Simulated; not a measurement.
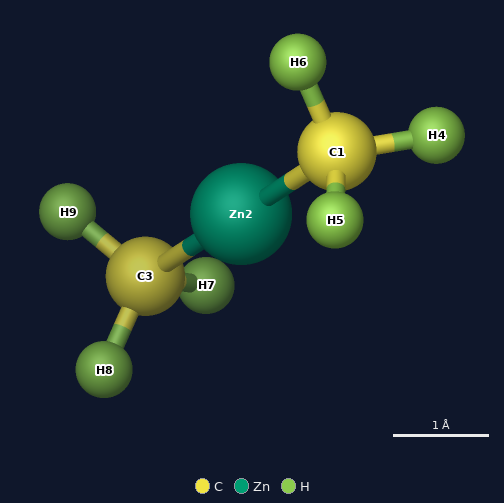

**Figure 1.** The input geometry of run 1 (ball-and-stick view, seen at a tilt; atoms are numbered from 1 in the order of the input). Sticks mark near contacts.

# C₂H₆Zn: a changed input and its effect

System: C₂H₆Zn.
Method of run 1: RKS SPW92/def2-TZVPP.

The geometry comes from this level: PBE0-D4/def2-TZVP. Text and figures count atoms from 1; the logs count them from 0 in places.

**Input file, run 1**
```yaml
crystal:
  periodic: [false, false, false]
  atoms:
    - {symbol: C, position_ang: [-0.934296, 1.300551, -1.087012]}
    - {symbol: Zn, position_ang: [0.010068, -0.005030, -0.001977]}
    - {symbol: C, position_ang: [0.954015, -1.310805, 1.083188]}
    - {symbol: H, position_ang: [-1.806906, 0.853656, -1.571016]}
    - {symbol: H, position_ang: [-0.287734, 1.703213, -1.871381]}
    - {symbol: H, position_ang: [-1.283437, 2.139718, -0.479296]}
    - {symbol: H, position_ang: [0.467294, -2.288690, 1.035551]}
    - {symbol: H, position_ang: [1.985542, -1.434888, 0.742648]}
    - {symbol: H, position_ang: [0.983854, -1.004024, 2.132194]}
basis:
  gaussian: {orbitals: def2-TZVPP}
hamiltonian: {xc: lda}
output: {orbitals: {seedname: orbitals}}
```

Hardware: 4 CPU threads, shared host.

**Output (run 1)**
```
Functional definition: SPW92
  exchange = slater_x
  correlation = pw_c
1213 factors; their error is unknown
mean field evaluation 1: about -50468.5952 eV, gradient 1.2e2 eV
mean field evaluation 2: about -50417.9294 eV, gradient 2.1e2 eV
mean field evaluation 4: about -50491.9678 eV, gradient 2.2e1 eV
mean field evaluation 8: about -50492.6844 eV, gradient 3.8e-1 eV
mean field evaluation 16: about -50492.6845 eV, gradient 4.9e-5 eV
mean field -50492.68453823 eV, -1855.5719316090 hartree, gradient 4.9e-5 eV, S^2 0.000000; 0 other end points of the search recorded, 0 dependent functions left out
reference -50492.68457935 eV, -1855.5719331204 hartree; 24, 24 occupied and 186, 186 virtual orbitals, 1213 factors
Total energy: -50492.68457935 eV, -1855.5719331204 hartree
```

The input of run 2 differs as follows (lines with − go, lines with + come):
```diff
-hamiltonian: {xc: lda}
+hamiltonian: {xc: {name: r2SCAN0}, dispersion: d4}
```

How does run 2 compare with run 1?

The total energies belong to different models, so their difference says nothing on which is more stable or more accurate. The HOMO goes from −6.19 to −7.29 eV. The LUMO goes from −0.71 to 0.40 eV.

**Output (run 2)**
```
Functional definition: r2SCAN0
  parameter a = 0.25
  parameter k0 = 0.174
  parameter k1 = 0.065
  parameter a1 = 4.9479
  exchange = (1 - a)*r2scan_x(k0 = k0, k1 = k1, a1 = a1) + a*exact_x
  correlation = r2scan_c
1298 factors; their error is unknown
mean field evaluation 1: about -50578.3593 eV, gradient 7.4e1 eV
mean field evaluation 2: about -50574.2856 eV, gradient 9.5e1 eV
mean field evaluation 4: about -50589.3885 eV, gradient 3.2e0 eV
mean field evaluation 8: about -50589.4822 eV, gradient 3.8e-2 eV
mean field -50589.48220431 eV, -1859.1291802257 hartree, gradient 5.8e-5 eV, S^2 0.000000; 0 other end points of the search recorded, 0 dependent functions left out
reference -50589.48221453 eV, -1859.1291806013 hartree; 24, 24 occupied and 186, 186 virtual orbitals, 1298 factors
Total energy: -50589.51446179 eV, -1859.1303656661 hartree
```

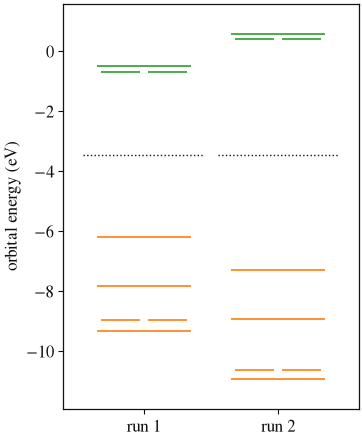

**Figure 2.** The five highest filled and three lowest empty orbital energies of the two runs; the dotted lines part filled from empty levels. The HOMO–LUMO gap is 5.49 eV in run 1 and 7.70 eV in run 2.

**The two runs side by side**

| quantity | run 1 | run 2 |
| --- | --- | --- |
| outcome | converged | converged |
| total energy (hartree) | −1855.571933 | −1859.130366 |
| HOMO (eV) | −6.19 | −7.29 |
| LUMO (eV) | −0.71 | 0.40 |
| basis functions | 210 | 210 |
| wall time (shared host) | 0.8 s | 2.2 s |
